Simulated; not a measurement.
BClF2 and related structures: several calculations on one system

### Relaxation

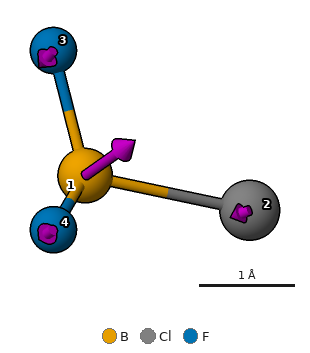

This is a relaxation of BClF$_{2}$. The starting structure is drawn; purple arrows show the displacements, 3 times their true length. The two geometries are superimposed by the best rigid fit.

A ball-and-stick model, seen at a tilt.

All numbers below come from RKS PBE0-D4/def2-TZVP. (force threshold 0.005 eV/Å; at most 200 steps)

Q: Which element moves most?

A: Boron: up to 0.29 Å, against 0.10 Å for fluorine.

Q: Describe the change and its energy.

A: After 6 geometry steps the energy has fallen by 1.033 eV. Largest force component: 4.5 eV/Å at the start, 0.00068 eV/Å at the end. The largest move after the best rigid fit is that of B1, 0.29 Å. Largest moves by element: B 0.29 Å, F 0.10 Å, Cl 0.09 Å. Near-neighbour distances that change, for instance: B1–Cl2 1.848 → 1.740 Å, B1–F3 1.363 → 1.310 Å. Among the angles between lasting bonds that change: Cl2–B1–F3 113.4° → 120.5°, F3–B1–F4 114.5° → 119.0°.

### Relaxation

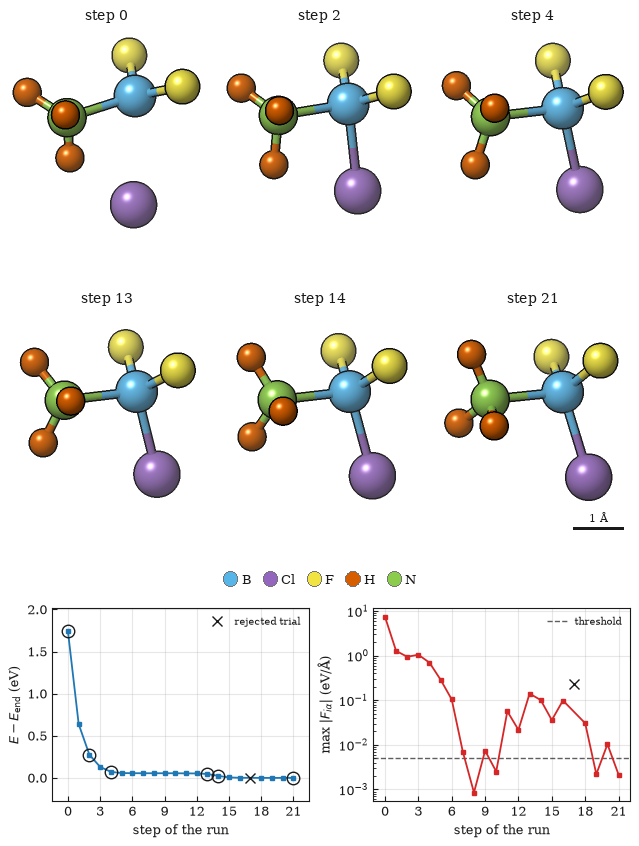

Frames of a relaxation of BNH₃ClF₂ (started from a transition state, displaced along its imaginary mode), marked on the history of the run. Style: ball-and-stick. Shown at a tilt.

All numbers below come from RKS PBE0-D4/def2-TZVP. (force threshold 0.005 eV/Å; at most 200 steps)

Describe the path.

Answer. After 20 accepted moves (21 points after the start) the energy has fallen by 1.739 eV. The largest force component goes from 7.5 to 0.0022 eV/Å. The line search rejected the trial step at point 17 of the run, counted from 0. The forces were under the threshold at step 8 (counted from 0), but the run went on from there. An H atom moves most after the best rigid fit: 0.90 Å. By element the largest moves are H 0.90 Å, Cl 0.70 Å, F 0.43 Å, B 0.28 Å, N 0.07 Å. Among the contacts that change: Cl–H 1.922 → 2.898 Å, B–Cl 2.332 → 1.848 Å, Cl–N 2.611 → 2.764 Å, H–N 0.875 → 1.016 Å. New bonds form, among them: B–Cl (2.33 → 1.85 Å). Bond angles that change, for instance: B–N–H 93.6° → 109.9°, F–B–N 114.1° → 104.9°, F–B–F 119.7° → 114.5°. Among other motions, groups turn about B–N by about 60°. From step 0 to 2: the Cl atom moves most (0.37 Å), energy −1.465 eV. From step 2 to 4: an H atom moves most (0.26 Å), energy −0.203 eV. From step 4 to 13: H atoms move most (0.21 Å), energy −0.025 eV. From step 13 to 14: H atoms move most (0.20 Å), energy −0.023 eV. From step 14 to 21: H atoms move most (0.31 Å), energy −0.024 eV.

### Reaction

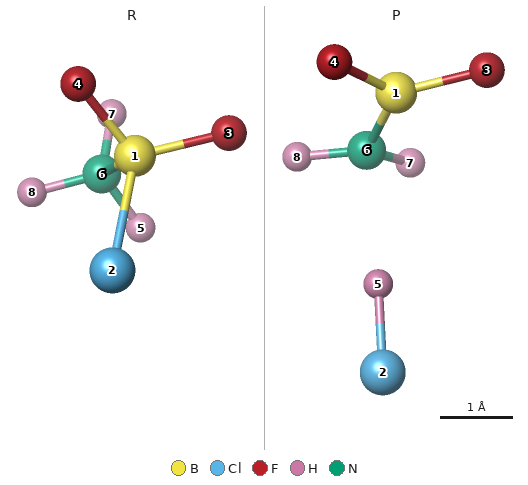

Reactant (R) and product (P) of one elementary step of BNH3ClF2. Style: ball-and-stick. Shown from a free direction.

Stationary points at PBE0-D4/def2-TZVP, single-point energies with B2PLYP (def2-TZVPP where no basis is named). The energies are electronic, without zero-point or thermal terms, and both ends are the minima reached downhill from the saddle, with any fragments still in contact.

R:
```xyz
8

B    -0.1328    0.5038   -0.6222
Cl    1.3134    0.0774   -1.6907
F    -1.3315    0.1565   -1.1696
F    -0.0849    1.7725   -0.1271
H     0.0187   -1.4465    0.4070
N     0.0313   -0.4728    0.6954
H    -0.7298   -0.3078    1.3499
H     0.9158   -0.2833    1.1572
```

P:
```xyz
8

B    -0.7393    0.9109   -0.0224
Cl    1.9131   -1.6241   -1.4594
F    -1.8515    0.7253   -0.7149
F    -0.1709    2.1056   -0.0479
H     1.0890   -0.9997   -0.6751
N    -0.1524   -0.1495    0.6934
H    -0.6678   -0.9967    0.8656
H     0.5799    0.0281    1.3607
```

Question: Predict the saddle point between them and the barrier.

Answer: Counted by bonded pieces, R holds BH₃NClF₂ and P holds BH₂NF₂ + HCl. From R over the saddle to P, a bond forms: Cl2–H5 (2.90 → 1.59 → 1.30 Å). Bonds break: B1–Cl2 (1.85 → 2.55 → 3.94 Å), H5–N6 (1.02 → 1.25 → 2.03 Å). The saddle has one imaginary mode, 879i cm⁻¹. With B2PLYP the barrier is 27.4 kcal/mol from R and 17.5 kcal/mol from P, and P lies 9.9 kcal/mol above R.

Saddle geometry:

```xyz
8

B    -0.4116    0.6490   -0.3063
Cl    1.2572   -0.7405   -1.6354
F    -1.5401    0.4436   -0.9458
F     0.1532    1.8343   -0.2739
H     0.7488   -0.8498   -0.1281
N    -0.0006   -0.3546    0.7352
H    -0.7228   -0.9998    1.0314
H     0.5159    0.0176    1.5229
```

The saddle point in the same view, with dashed sticks for the bonds that form or break:

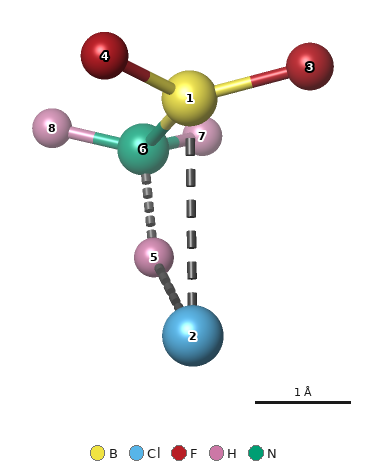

### Reaction

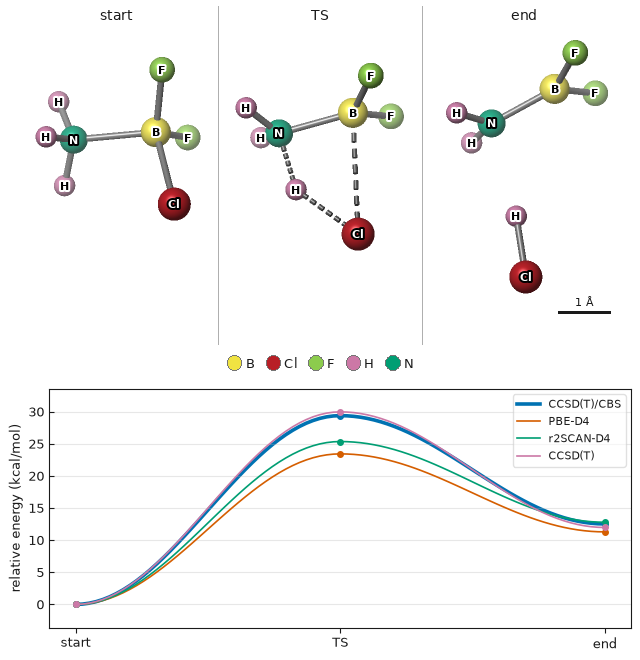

A reaction step of BNH3ClF2, with its energy diagram. A ball-and-stick model, seen from a free direction. Dashed sticks mark bonds that form or break.

Stationary points at PBE0-D4/def2-TZVP, single-point energies with CCSD(T)/CBS, PBE-D4, r2SCAN-D4, CCSD(T) (def2-TZVPP where no basis is named). The energies are electronic, without zero-point or thermal terms, and both ends are the minima reached downhill from the saddle, with any fragments still in contact. CCSD(T)/CBS stands for a frozen-core estimate: MP2 correlation extrapolated from def2-TZVPP and def2-QZVPP, CCSD(T) minus MP2 from the smaller set.

Question: Describe the step and its energetics.

Answer: Counted by bonded pieces, the start holds BH₃NClF₂ and the end holds BH₂NF₂ + HCl. From the start over the saddle to the end, a bond forms: Cl–H (2.90 → 1.59 → 1.30 Å). Bonds break: B–Cl (1.85 → 2.55 → 3.94 Å), H–N (1.02 → 1.25 → 2.03 Å). The saddle has one imaginary mode, 879i cm⁻¹. With CCSD(T)/CBS the barrier is 29.4 kcal/mol from the start and 16.9 kcal/mol from the end, and the end lies 12.5 kcal/mol above the start.

```
      level  barrier from the start (kcal/mol)  barrier from the end (kcal/mol)  the end less the start (kcal/mol)
CCSD(T)/CBS                               29.4                             16.9                               12.5
     PBE-D4                               23.4                             12.1                               11.3
  r2SCAN-D4                               25.4                             12.6                               12.8
    CCSD(T)                               30.0                             18.0                               12.0
```

Against CCSD(T)/CBS, CCSD(T) comes closest on the barrier from the start (+0.6 kcal/mol) and PBE-D4 misses most (−6.0 kcal/mol).

### Path

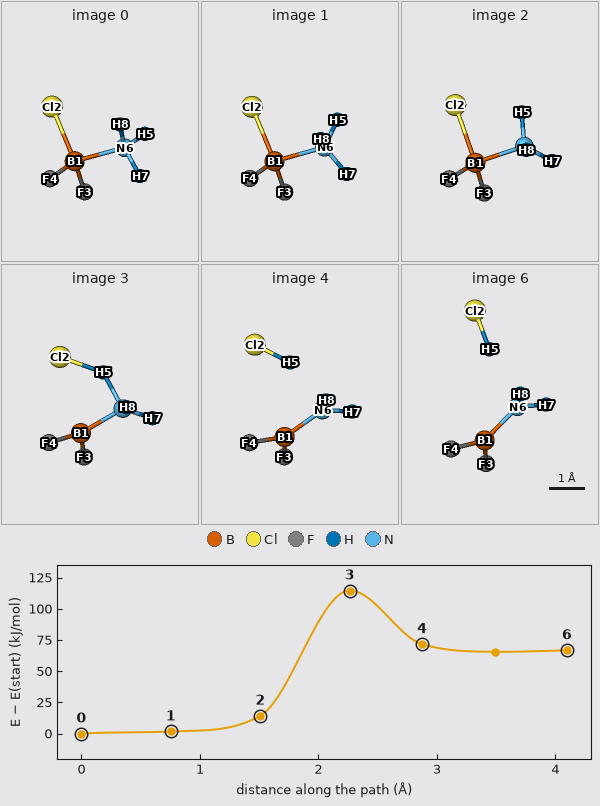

NEB run on BNH3ClF2. Images are numbered from 0 (start) to 6 (end). The picture is a ball-and-stick view, seen at a tilt.

All numbers below come from RKS PBE0-D4/def2-SVP. Set-up: 5 movable images; climbing image.

Read off the barrier and say what moves.

The energy climbs by 114.6 kJ/mol to image 3 and then falls by 47.9 kJ/mol, so the end point sits at +66.7 kJ/mol. Breaking: B1–Cl2 (1.85 → 2.44 at the top → 3.94 Å), H5–N6 (1.02 → 1.32 at the top → 2.03 Å). Forming: Cl2–H5 (2.90 → 1.53 at the top → 1.30 Å). The band converged in 12 iterations. The largest component of the band force went from 4.7 to 0.041 eV/Å. The climbing image converged on the top of the path. The largest force component is 0.24 eV/Å at the start and 0.26 eV/Å at the end; unless such forces sit on atoms held in place, that end is no minimum, and the barrier measured from it can be far off.

The run took 76 s on 4 threads of Arm Neoverse V2 (shared host).
